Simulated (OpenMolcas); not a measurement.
# HNO (SMILES N=O): a chain of runs

Wanted: the energy (UHF/STO-3G), then the energy (CASSCF(4,4)/STO-3G), then a single-point energy (CASPT2(4,4)/STO-3G), then the energy (SC-NEVPT2(4,4)/STO-3G), then the energy (MRCI(4,4)/STO-3G) of HNO. 

The calculation is run with OpenMolcas 26.06.

3 further runs of the same task are left out: 2 that didn't finish, 1 set aside as unsound or not needed.

**1. The molecule**

The species is HNO (3 atoms), meant as a singlet with charge 0. As SMILES, `N=O`. The N1–O2 distance was set to 3.003 Å, away from the relaxed value. At this shape a bond of the SMILES string is far longer than usual.

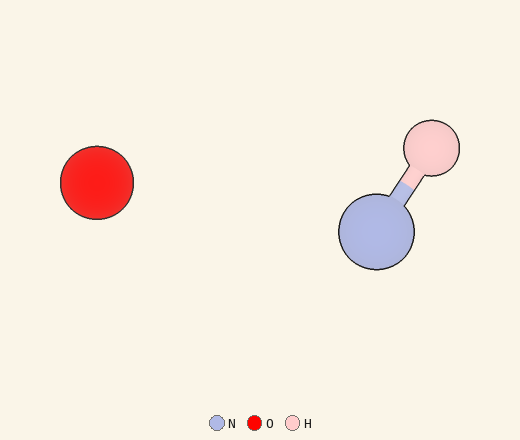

Viewed from a chosen angle; nitrogen light blue, oxygen red, hydrogen pink.

**2. A single-point energy at UHF/STO-3G (run 1)**

Contents of step1.inp:

```
* HNO Hartree-Fock
>>> EXPORT MOLCAS_PRINT=2

&GATEWAY
 BasLib = $CurrDir
 BasisSet
 N.STO-3G....
 N1 -1.842699 0.116007 -0.986163 angstrom
 End of Basis
 BasisSet
 O.STO-3G....
 O2 0.768580 0.418030 0.466150 angstrom
 End of Basis
 BasisSet
 H.STO-3G....
 H3 -2.059399 -0.896453 -1.222763 angstrom
 End of Basis

&SEWARD

&SCF
 UHF
 Scramble = 0.25
 PrOrbitals = 1 1
```

The basis set STO-3G is read from a file made from the Basis Set Exchange's data (not shown).

Command:

```bash
$ export MOLCAS_MEM=1860
$ pymolcas step1.inp > step1.log
```

The program printed:

```text
--- Start Module: gateway ---
[...]
--- Stop Module: gateway /rc=_RC_ALL_IS_WELL_ ---
--- Start Module: seward ---
[...]
      Basis functions           11
--- Stop Module: seward /rc=_RC_ALL_IS_WELL_ ---
--- Start Module: scf ---
[...]
       Convergence after 134 Iterations
[...]
::    Total SCF energy                               -127.9750427720
[...]
      Total spin, S                                     0.9996262359
[...]
      Total electronic charge=   16.000000
      Total            charge=   -0.000000
[...]
      Dipole Moment (debye):
      Origin of the operator (angstrom)=   -0.5027    0.2389   -0.2447
                   X= -2.6837E-01               Y= -1.2159E+00               Z= -2.8855E-01           Total=  1.2781E+00
      Quadrupole Moment (debye*angstrom):
[...]
--- Stop Module: scf /rc=_RC_ALL_IS_WELL_ ---
[...]
```

It took 3.9 s on 1 thread of Arm Neoverse V2, shared host; peak memory 0.37 GiB.

**3. The energy at CASSCF(4,4)/STO-3G (run 2)**

Contents of step2.input:

```
* HNO CASSCF

&gateway
  baslib=$CurrDir
  basisset
  N.STO-3G....
  N1 -1.842699 0.116007 -0.986163 angstrom
  End of Basis
  basisset
  O.STO-3G....
  O2 0.768580 0.418030 0.466150 angstrom
  End of Basis
  basisset
  H.STO-3G....
  H3 -2.059399 -0.896453 -1.222763 angstrom
  End of Basis

&seward

&rasscf
  fileorb=$CurrDir/step1.UnaOrb
  spin=1
  nactel=4 0 0
  inactive=6
  ras2=4
  orblisting=Nothing
  orbappear=Compact
```

The basis set STO-3G is read from a file made from the Basis Set Exchange's data (not shown).

Command:

```bash
$ export MOLCAS_MEM=1860
$ pymolcas step2.input > step2.log
```

The program printed:

```text
--- Start Module: gateway ---
[...]
--- Stop Module: gateway /rc=_RC_ALL_IS_WELL_ ---
--- Start Module: seward ---
[...]
      Basis functions           11
--- Stop Module: seward /rc=_RC_ALL_IS_WELL_ ---
--- Start Module: rasscf ---
[...]
      Number of active orbitals                  4
[...]
      Spin quantum number                      0.0
[...]
      Active orbitals                            4
[...]
      Number of CSFs                            20
[...]
      Number of root(s) required                 1
[...]
      Convergence after 16 iterations
[...]
      printout of CI-coefficients larger than  0.05 for root  1
      energy=    -128.063654
      conf/sym  1111     Coeff  Weight
             1  2200   0.44774 0.20047
             6  2020  -0.44412 0.19724
            10  udud   0.43193 0.18657
            14  0202  -0.42203 0.17811
            15  uudd  -0.24909 0.06205
            20  0022   0.41901 0.17557
      Natural orbitals and occupation numbers for root  1
      sym 1:   1.044043   1.005769   0.994231   0.955957
      ************************************************************************************************************************
      *                                                    Final results                                                     *
[...]
::    RASSCF root number  1 Total energy:   -128.06365438
[...]
      Total electronic charge=   16.000000
      Total            charge=   -0.000000
[...]
      Dipole Moment (debye):
      Origin of the operator (angstrom)=   -0.5027    0.2389   -0.2447
                   X= -2.6996E-01               Y= -1.2159E+00               Z= -2.8942E-01           Total=  1.2787E+00
      Quadrupole Moment (debye*angstrom):
[...]
--- Stop Module: rasscf /rc=_RC_ALL_IS_WELL_ ---
[...]
```

It took 1.4 s on 1 thread of Arm Neoverse V2, shared host; peak memory 0.37 GiB.

**4. A single-point energy at CASPT2(4,4)/STO-3G (run 3)**

Contents of step3.input:

```
* HNO CASPT2

&gateway
  baslib
  $CurrDir
  basisset
  N.STO-3G....
  N1 -1.842699 0.116007 -0.986163 angstrom
  End of Basis
  basisset
  O.STO-3G....
  O2 0.768580 0.418030 0.466150 angstrom
  End of Basis
  basisset
  H.STO-3G....
  H3 -2.059399 -0.896453 -1.222763 angstrom
  End of Basis

&seward

&rasscf
  fileorb
  $CurrDir/step2.RasOrb
  spin
  1
  nactel
  4 0 0
  inactive
  6
  ras2
  4
  orblisting
  Nothing
  orbappear
  Compact

&caspt2
  imaginary
  0.1
  frozen
  2
```

The basis set STO-3G is read from a file made from the Basis Set Exchange's data (not shown).

Command:

```bash
$ export MOLCAS_MEM=1860
$ pymolcas step3.input > step3.log
```

The program printed:

```text
--- Start Module: gateway ---

                                              &GATEWAY

                       available to each process: 1.9 GB of memory, 1 thread

 Basis Set     1 Label: N.STO-3G....
 Basis set is read from library:.
 basistype.tbl is not found

 Basis Set     2 Label: O.STO-3G....
 Basis set is read from library:.
 basistype.tbl is not found

 Basis Set     3 Label: H.STO-3G....
 Basis set is read from library:.
 basistype.tbl is not found

++    Symmetry information:
      ---------------------

                    Character Table for C1

                             E
                    a        1  x, y, xy, Rz, z, xz, Ry, yz, Rx, I
--

++    Basis set information:
      ----------------------

      Basis set label: N.STO-3G.........

[... 115 lines left out ...]
      Nuclear repulsion energy =   14.54885738
[... 85 lines left out ...]
      Note: transformation to natural orbitals
[... 4 lines left out ...]
      conf/sym  1111     Coeff  Weight
[... 14 lines left out ...]
++    Final optimization conditions:
[... 16 lines left out ...]
::    RASSCF root number  1 Total energy:   -128.06365438
[... 42 lines left out ...]
      Natural orbitals for root   1 are written to the RASORB.1 file
[... 53 lines left out ...]
      Imaginary shift                            0.10
[... 11 lines left out ...]
++ CASPT2 computation for group   1

********************************************************************************
 Multi-State initialization phase begins for group   1
--------------------------------------------------------------------------------
********************************************************************************
 Compute H0 matrices for state    1
--------------------------------------------------------------------------------
--------------------------------------------------------------------------------
 H0 matrices have been computed.

********************************************************************************
  CASPT2 EQUATION SOLUTION
--------------------------------------------------------------------------------
 Invalid disk address                    -8
 I/O error in DaFile_checkarg
 Unit =                    45

--- Stop Module: caspt2 /rc=-6 ---

.########################.
.# Non-zero return code #.
.########################.

    Timing: Wall=1.14 User=0.88 System=0.26
```

Run time: 1.3 s. Hardware: 1 thread of Arm Neoverse V2, shared host; peak memory 0.37 GiB.

The job broke off with an error.

**5. The energy at SC-NEVPT2(4,4)/STO-3G (run 4)**

Contents of step4.input:

```
&gateway
 baslib = $CurrDir
 basisset
 N.STO-3G....
 N1 -1.842699 0.116007 -0.986163 angstrom
 End of Basis
 basisset
 O.STO-3G....
 O2 0.768580 0.418030 0.466150 angstrom
 End of Basis
 basisset
 H.STO-3G....
 H3 -2.059399 -0.896453 -1.222763 angstrom
 End of Basis

&seward

&rasscf
 fileorb = $CurrDir/step2.RasOrb
 spin = 1
 nactel = 4 0 0
 inactive = 6
 ras2 = 4
 orblisting = Nothing
 orbappear = Compact

&caspt2
 sc-nevpt2
 frozen = 2
```

The basis set STO-3G is read from a file made from the Basis Set Exchange's data (not shown).

Command:

```bash
$ export MOLCAS_MEM=1860
$ pymolcas step4.input > step4.log
```

The program printed:

```text
--- Start Module: gateway ---
[...]
--- Stop Module: gateway /rc=_RC_ALL_IS_WELL_ ---
[...]
      Basis functions           11
[...]
--- Start Module: rasscf ---
[...]
      Number of active orbitals                  4
[...]
      Spin quantum number                      0.0
[...]
      Active orbitals                            4
[...]
      Number of CSFs                            20
[...]
      Number of root(s) required                 1
[...]
      Convergence after  4 iterations
[...]
      printout of CI-coefficients larger than  0.05 for root  1
      energy=    -128.063654
      conf/sym  1111     Coeff  Weight
             1  2200   0.44774 0.20047
             6  2020  -0.44412 0.19724
            10  udud   0.43193 0.18657
            14  0202  -0.42203 0.17811
            15  uudd  -0.24909 0.06205
            20  0022   0.41901 0.17557
      Natural orbitals and occupation numbers for root  1
      sym 1:   1.044043   1.005769   0.994231   0.955957
      ************************************************************************************************************************
      *                                                    Final results                                                     *
[...]
::    RASSCF root number  1 Total energy:   -128.06365438
[...]
      Total electronic charge=   16.000000
      Total            charge=   -0.000000
[...]
      Dipole Moment (debye):
      Origin of the operator (angstrom)=   -0.5027    0.2389   -0.2447
                   X= -2.6997E-01               Y= -1.2159E+00               Z= -2.8943E-01           Total=  1.2787E+00
      Quadrupole Moment (debye*angstrom):
[...]
--- Stop Module: rasscf /rc=_RC_ALL_IS_WELL_ ---
--- Start Module: caspt2 ---
[...]
 ###    WARNING: User changed nr of frozen orbitals.                         ###
 ###############################################################################
[...]
      E2 (Variational):          -0.0184130897
[...]
      E2 (Variational):          -0.0184104204
      Total energy:            -128.0820648035
[...]
      Reference weight:           0.99149
[...]
::    SC-NEVPT2 Root  1     Total energy:   -128.08206480
[...]
--- Stop Module: caspt2 /rc=_RC_ALL_IS_WELL_ ---
[...]
```

Run time: 1.3 s. Hardware: 1 thread of Arm Neoverse V2, shared host; peak memory 0.37 GiB.

**6. A single-point energy at MRCI(4,4)/STO-3G (run 5)**

Contents of step5.inp:

```
&gateway
  baslib=$CurrDir
  basisset
  N.STO-3G....
  N1 -1.842699 0.116007 -0.986163 angstrom
  End of Basis
  basisset
  O.STO-3G....
  O2 0.768580 0.418030 0.466150 angstrom
  End of Basis
  basisset
  H.STO-3G....
  H3 -2.059399 -0.896453 -1.222763 angstrom
  End of Basis

&seward

&rasscf
  fileorb=$CurrDir/step2.RasOrb
  spin=1
  nactel=4 0 0
  inactive=6
  ras2=4
  orblisting=Nothing
  orbappear=Compact

&motra
  lumorb
  frozen=2

&guga
  electrons=12
  spin=1
  inactive=4
  active=4
  ciall=1

&mrci
  sdci
```

The basis set STO-3G is read from a file made from the Basis Set Exchange's data (not shown).

Command:

```bash
$ export MOLCAS_MEM=1860
$ pymolcas step5.inp > step5.log
```

The program printed:

```text
--- Start Module: gateway ---
[...]
--- Stop Module: gateway /rc=_RC_ALL_IS_WELL_ ---
[...]
      Basis functions           11
[...]
      Number of active orbitals                  4
[...]
      Spin quantum number                      0.0
[...]
      Active orbitals                            4
[...]
      Number of CSFs                            20
[...]
      Number of root(s) required                 1
[...]
      Convergence after  4 iterations
[...]
      printout of CI-coefficients larger than  0.05 for root  1
      energy=    -128.063654
      conf/sym  1111     Coeff  Weight
             1  2200   0.44774 0.20047
             6  2020  -0.44412 0.19724
            10  udud   0.43193 0.18657
            14  0202  -0.42203 0.17811
            15  uudd  -0.24909 0.06205
            20  0022   0.41901 0.17557
      Natural orbitals and occupation numbers for root  1
      sym 1:   1.044043   1.005769   0.994231   0.955957
      ************************************************************************************************************************
      *                                                    Final results                                                     *
[...]
::    RASSCF root number  1 Total energy:   -128.06365438
[...]
      Dipole Moment (debye):
      Origin of the operator (angstrom)=   -0.5027    0.2389   -0.2447
                   X= -2.6997E-01               Y= -1.2159E+00               Z= -2.8943E-01           Total=  1.2787E+00
      Quadrupole Moment (debye*angstrom):
[...]
      *** WARNING: Default frozen orbitals is overwritten by user input.
      *** Default values:   2
[...]
--- Start Module: guga ---
[...]
--- Stop Module: guga /rc=_RC_ALL_IS_WELL_ ---
--- Start Module: mrci ---
[...]
       (But an ACPF correction will be computed)
       USE THE DEFAULT ACPF G-VALUE GFAC=  0.16666666666666666
[...]
                      CI ENERGY:  -128.09214922
[...]
                ACPF CORRECTION:    -0.00050506
[...]
      Total electronic charge=   16.000000
      Total            charge=   -0.000000
[...]
     ACPF CORRECTION:     -0.00050506
[...]
  CI State   1     Total energy:   -128.09214922     QDav:     -0.00060823     QACPF:     -0.00050506
[...]
--- Stop Module: mrci /rc=_RC_ALL_IS_WELL_ ---
[...]
```

Run time: 1.6 s. Hardware: 1 thread of Arm Neoverse V2, shared host; peak memory 0.37 GiB.

**7. Outcome**

| quantity | value |
| --- | --- |
| run 1, UHF/STO-3G: total energy | -127.97504 Eh |
| run 1, UHF/STO-3G: dipole moment | 1.28 D |
| run 1, UHF/STO-3G: HOMO energy | -10.93 eV |
| run 1, UHF/STO-3G: LUMO energy | 8.07 eV |
| run 1, UHF/STO-3G: HOMO–LUMO gap | 19.00 eV |
| run 1, UHF/STO-3G: ⟨S²⟩ | 1.999 |
| run 2, CASSCF(4,4)/STO-3G: total energy | -128.06365 Eh |
| run 2, CASSCF(4,4)/STO-3G: dipole moment (CASSCF density) | 1.28 D |
| run 4, SC-NEVPT2(4,4)/STO-3G: total energy | -128.08206 Eh |
| run 4, SC-NEVPT2(4,4)/STO-3G: dipole moment (CASSCF density) | 1.28 D |
| run 5, MRCI(4,4)/STO-3G: total energy | -128.09215 Eh |
| run 5, MRCI(4,4)/STO-3G: dipole moment (CASSCF density) | 1.28 D |
| run 3, CASPT2(4,4)/STO-3G | no result (crashed) |

What this shows: ⟨S²⟩ (run 1, UHF/STO-3G) is 2.00 where a pure singlet has 0.00: the reference is spin-contaminated. The run (run 1, UHF/STO-3G) may have ended on a state above the lowest. Mulliken charges (run 1, UHF/STO-3G) run from -0.11 on N1 to +0.11 on H3. Mulliken charges (run 5, MRCI(4,4)/STO-3G) of the CASSCF density run from -0.11 on N1 to +0.11 on H3; they depend strongly on the basis. 1 of the 5 runs did not end normally.
